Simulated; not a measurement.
## Geometry relaxation of SiH$_{5}$ClO (part 1 of 2)

The run: geometry relaxation of SiH$_{5}$ClO. Method and program: RKS revPBE/def2-SVP.

The input holds or restrains some coordinates. It belongs to a series of runs on one base structure; here: pulled along the bonds that form and break, towards end B. Figures and captions count atoms from 1; the log counts them from 0 in places.

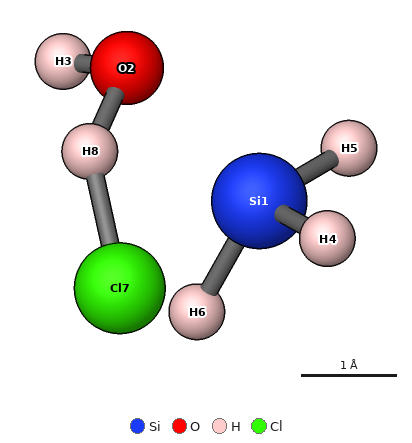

*The input geometry (ball-and-stick view, seen at a tilt; atoms are numbered from 1 in the order of the input).*

Bond lengths as drawn: Cl–H 1.54 Å, H–O 1.01 to 1.24 Å and H–Si 1.46 Å.

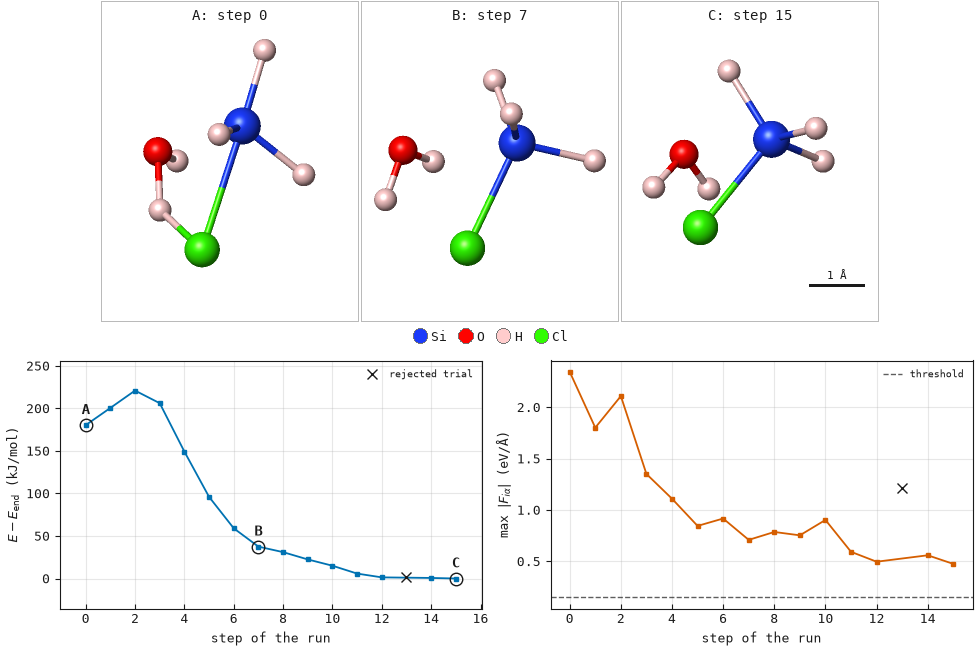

*Frames of the restrained relaxation (ball-and-stick view, seen at a tilt) above the curves, on which the letters mark them (the first geometry is step 0 here and step 1 in the log).*

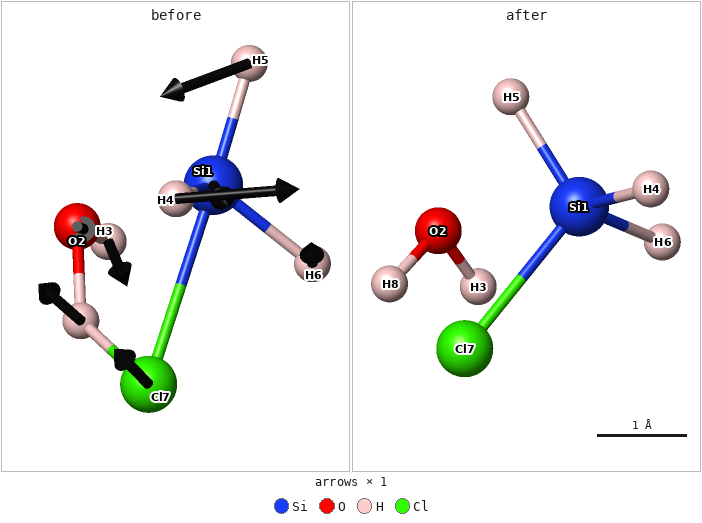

*Before (left) and after (right) the restrained relaxation, at one scale (ball-and-stick view, seen at a tilt). The black arrows give the displacements, at true length.*

The energy falls by 180.3 kJ/mol in 15 geometry steps. Largest force component: 2.3 eV/Å at the start, 0.48 eV/Å at the end. The line search rejected the trial step at point 13 (counted from 0) and went back. H4 moves most after the best rigid fit: 1.46 Å. Largest moves by element: H 1.46 Å, Cl 0.75 Å, O 0.64 Å, Si 0.60 Å. Distances before and after: Cl7–H8 1.545 → 2.570 Å, Si1–Cl7 2.430 → 2.126 Å, O2–H8 1.236 → 0.991 Å, Si1–H4 1.460 → 1.507 Å. Bonds break: Cl7–H8 (1.54 → 2.57 Å). Among the angles that change: H5–Si1–Cl7 176.6° → 110.9°, H6–Si1–Cl7 72.8° → 110.4°, H4–Si1–Cl7 67.2° → 103.9°. (Atoms are counted from 1 in the order of the input.)

These pictures come from the run below.

The input
```yaml
crystal:
  periodic: [false, false, false]
  atoms:
    - { symbol: Si, position_ang: [0.0, 0.0, 0.0] }
    - { symbol: O, position_ang: [0.0, 0.0, 2.03] }
    - { symbol: H, position_ang: [-0.9095, -0.2814, 2.3671] }
    - { symbol: H, position_ang: [1.3768, 0.0, -0.4862] }
    - { symbol: H, position_ang: [-0.6877, 1.1914, -0.4862] }
    - { symbol: H, position_ang: [-0.6877, -1.1914, -0.4862] }
    - { symbol: Cl, position_ang: [1.2683, -1.9259, 0.7662] }
    - { symbol: H, position_ang: [0.6739, -1.0233, 1.8701] }
basis:
  gaussian: { orbitals: def2-SVP }
hamiltonian:
  xc: revpbe
relax:
  f_tol: 0.15
  max_steps: 25
  restrain:
    - { distance: [0, 6], at: 2.13, k: 30.0 }
    - { distance: [7, 1], at: 1.01, k: 30.0 }
    - { distance: [0, 1], at: 2.88, k: 30.0 }
    - { distance: [7, 6], at: 2.57, k: 30.0 }
```

Launched with:
```bash
dft run input.yaml --threads 2 --pin off --max-ram 3072MiB --backend cpu --events-out ev --progress --plain --runs-dir out
```

Output
```
The last accepted step is kept in [file] (removed where the run ends without a failure and the disk answers)
Engine: dft, aarch64-unknown-linux-gnu
Functional definition: revPBE
  parameter kappa = 1.245
  parameter beta = 0.06672455060314922
  exchange = pbe_x(kappa = kappa, mu = beta*pi^2/3)
  correlation = pbe_c(beta = beta)
824 factors; their error is unknown
mean field evaluation 1: about -22511.4504 eV, gradient 4.4e1 eV
mean field evaluation 2: about -22496.0624 eV, gradient 9.8e1 eV
mean field evaluation 4: about -22515.1115 eV, gradient 3.9e0 eV
mean field evaluation 8: about -22515.1556 eV, gradient 5.4e-2 eV
mean field evaluation 16: about -22515.1043 eV, gradient 1.4e-5 eV
mean field -22515.10426900 eV, -827.4148205998 hartree, gradient 1.4e-5 eV, S^2 0.000000; 0 other end points of the search recorded, 0 dependent functions left out
the calculation of the forces begins
reference -22515.10430596 eV, -827.4148219581 hartree; 22, 22 occupied and 53, 53 virtual orbitals, 824 factors
relax step   1: F+E_penalty+E_count = -22515.10426900 eV  Δ(F+E_penalty+E_count) = +0.000e0 eV  max|allowed force component| = 2.346e0 eV/Å  E_restraint = 28.71469838 eV  max|allowed force component, restraints' pulls added| = 2.396e1 eV/Å  Δτ_max = 0.0000 Å  (25 SCF iters, accepted)
  distance Si 0 - Cl 6 = 2.4300 Å
  distance H 7 - O 1 = 1.2357 Å
  distance Si 0 - O 1 = 2.0300 Å
  distance H 7 - Cl 6 = 1.5449 Å
these checks for a lower state are left out or cut short: starts, cluster_reference, orbital_swaps, neighbouring_geometries, increment
824 factors; their error is unknown
mean field -22514.89449040 eV, -827.4071113785 hartree, gradient 1.9e-5 eV, S^2 0.000000; 0 other end points of the search recorded, 0 dependent functions left out
[... from here on the field's lines of each further geometry are left out, up to the last ...]
relax step   2: F+E_penalty+E_count = -22514.89449040 eV  Δ(F+E_penalty+E_count) = +2.098e-1 eV  max|allowed force component| = 1.802e0 eV/Å  E_restraint = 13.07383990 eV  max|allowed force component, restraints' pulls added| = 1.591e1 eV/Å  Δτ_max = 0.1948 Å  (31 SCF iters, accepted)
relax step   3: F+E_penalty+E_count = -22514.68305525 eV  Δ(F+E_penalty+E_count) = +2.114e-1 eV  max|allowed force component| = 2.109e0 eV/Å  E_restraint = 4.06089839 eV  max|allowed force component, restraints' pulls added| = 8.804e0 eV/Å  Δτ_max = 0.1947 Å  (33 SCF iters, accepted)
relax step   4: F+E_penalty+E_count = -22514.83678575 eV  Δ(F+E_penalty+E_count) = -1.537e-1 eV  max|allowed force component| = 1.351e0 eV/Å  E_restraint = 0.30751189 eV  max|allowed force component, restraints' pulls added| = 1.716e0 eV/Å  Δτ_max = 0.1944 Å  (33 SCF iters, accepted)
relax step   5: F+E_penalty+E_count = -22515.42677379 eV  Δ(F+E_penalty+E_count) = -5.900e-1 eV  max|allowed force component| = 1.110e0 eV/Å  E_restraint = 0.03651614 eV  max|allowed force component, restraints' pulls added| = 8.839e-1 eV/Å  Δτ_max = 0.1950 Å  (27 SCF iters, accepted)
relax step   6: F+E_penalty+E_count = -22515.97847375 eV  Δ(F+E_penalty+E_count) = -5.517e-1 eV  max|allowed force component| = 8.450e-1 eV/Å  E_restraint = 0.01079461 eV  max|allowed force component, restraints' pulls added| = 6.020e-1 eV/Å  Δτ_max = 0.1949 Å  (27 SCF iters, accepted)
relax step   7: F+E_penalty+E_count = -22516.36122822 eV  Δ(F+E_penalty+E_count) = -3.828e-1 eV  max|allowed force component| = 9.170e-1 eV/Å  E_restraint = 0.00556964 eV  max|allowed force component, restraints' pulls added| = 6.366e-1 eV/Å  Δτ_max = 0.1901 Å  (27 SCF iters, accepted)
relax step   8: F+E_penalty+E_count = -22516.58462296 eV  Δ(F+E_penalty+E_count) = -2.234e-1 eV  max|allowed force component| = 7.091e-1 eV/Å  E_restraint = 0.00855923 eV  max|allowed force component, restraints' pulls added| = 2.778e-1 eV/Å  Δτ_max = 0.2000 Å  (26 SCF iters, accepted)
relax step   9: F+E_penalty+E_count = -22516.65158465 eV  Δ(F+E_penalty+E_count) = -6.696e-2 eV  max|allowed force component| = 7.860e-1 eV/Å  E_restraint = 0.01318309 eV  max|allowed force component, restraints' pulls added| = 2.390e-1 eV/Å  Δτ_max = 0.1999 Å  (26 SCF iters, accepted)
relax step  10: F+E_penalty+E_count = -22516.74049344 eV  Δ(F+E_penalty+E_count) = -8.891e-2 eV  max|allowed force component| = 7.533e-1 eV/Å  E_restraint = 0.02061528 eV  max|allowed force component, restraints' pulls added| = 3.166e-1 eV/Å  Δτ_max = 0.1959 Å  (26 SCF iters, accepted)
relax step  11: F+E_penalty+E_count = -22516.81720757 eV  Δ(F+E_penalty+E_count) = -7.671e-2 eV  max|allowed force component| = 9.031e-1 eV/Å  E_restraint = 0.01231339 eV  max|allowed force component, restraints' pulls added| = 7.302e-1 eV/Å  Δτ_max = 0.1950 Å  (26 SCF iters, accepted)
relax step  12: F+E_penalty+E_count = -22516.91305716 eV  Δ(F+E_penalty+E_count) = -9.585e-2 eV  max|allowed force component| = 5.929e-1 eV/Å  E_restraint = 0.00612724 eV  max|allowed force component, restraints' pulls added| = 3.025e-1 eV/Å  Δτ_max = 0.1993 Å  (25 SCF iters, accepted)
relax step  13: F+E_penalty+E_count = -22516.95898832 eV  Δ(F+E_penalty+E_count) = -4.593e-2 eV  max|allowed force component| = 4.964e-1 eV/Å  E_restraint = 0.00605743 eV  max|allowed force component, restraints' pulls added| = 1.083e-1 eV/Å  Δτ_max = 0.1995 Å  (27 SCF iters, accepted)
relax step  14: F+E_penalty+E_count = -22516.94857778 eV  Δ(F+E_penalty+E_count) = +1.041e-2 eV  max|allowed force component| = 1.218e0 eV/Å  E_restraint = 0.00584122 eV  max|allowed force component, restraints' pulls added| = 1.004e0 eV/Å  Δτ_max = 0.1988 Å  (27 SCF iters, rejected (line search))
relax step  15: F+E_penalty+E_count = -22516.96611122 eV  Δ(F+E_penalty+E_count) = -7.123e-3 eV  max|allowed force component| = 5.591e-1 eV/Å  E_restraint = 0.00643094 eV  max|allowed force component, restraints' pulls added| = 3.029e-1 eV/Å  Δτ_max = 0.0967 Å  (27 SCF iters, accepted)
the calculation of the forces begins
reference -22516.97295610 eV, -827.4834935841 hartree; 22, 22 occupied and 53, 53 virtual orbitals, 824 factors
relax step  16: F+E_penalty+E_count = -22516.97291801 eV  Δ(F+E_penalty+E_count) = -6.807e-3 eV  max|allowed force component| = 4.752e-1 eV/Å  E_restraint = 0.00634581 eV  max|allowed force component, restraints' pulls added| = 4.893e-2 eV/Å  Δτ_max = 0.1000 Å  (26 SCF iters, accepted)
  distance Si 0 - Cl 6 = 2.1256 Å
  distance H 7 - O 1 = 0.9907 Å
  distance Si 0 - O 1 = 2.8854 Å
  distance H 7 - Cl 6 = 2.5698 Å
824 factors; their error is unknown
mean field evaluation 128: about -22512.4885 eV, gradient 5.0e1 eV
mean field -22516.97291801 eV, -827.4834921846 hartree, gradient 1.5e-5 eV, S^2 0.000000; 1 other end points of the search recorded, 0 dependent functions left out
the calculation of the forces begins
reference -22516.97295610 eV, -827.4834935841 hartree; 22, 22 occupied and 53, 53 virtual orbitals, 824 factors
Total energy: -22516.97295610 eV, -827.4834935841 hartree
Atom 0 at     0.417868    -0.258760    -0.378081 Å, force     0.137770    -0.091760    -0.076626 eV/Å
Atom 1 at    -0.585081    -0.088567     2.322012 Å, force     0.385097    -0.318596     0.291034 eV/Å
Atom 2 at    -1.261127    -0.786337     2.432669 Å, force     0.048932     0.035326    -0.024057 eV/Å
Atom 3 at     0.956266    -0.285570    -1.784990 Å, force    -0.007834    -0.001144     0.006985 eV/Å
Atom 4 at     0.511378     1.137896     0.144883 Å, force     0.007539    -0.006793    -0.011255 eV/Å
Atom 5 at    -0.970353    -0.820625    -0.408543 Å, force     0.003722     0.006892     0.005232 eV/Å
Atom 6 at     1.717601    -1.556623     0.691604 Å, force    -0.100014     0.096383    -0.058014 eV/Å
Atom 7 at     0.247548    -0.572014     2.555245 Å, force    -0.475214     0.279692    -0.133298 eV/Å
Dipole moment:    -0.234972    -0.135709     0.098670 e Å
```

Run time: a run of the revPBE/def2-SVP relaxation behind this (8 atoms in its input) took 27 s of wall time on 2 threads of Intel Xeon Platinum 8259CL (Skylake/Cascade Lake), with a peak memory of 0.16 GiB. The host was shared, and the program was a development build.
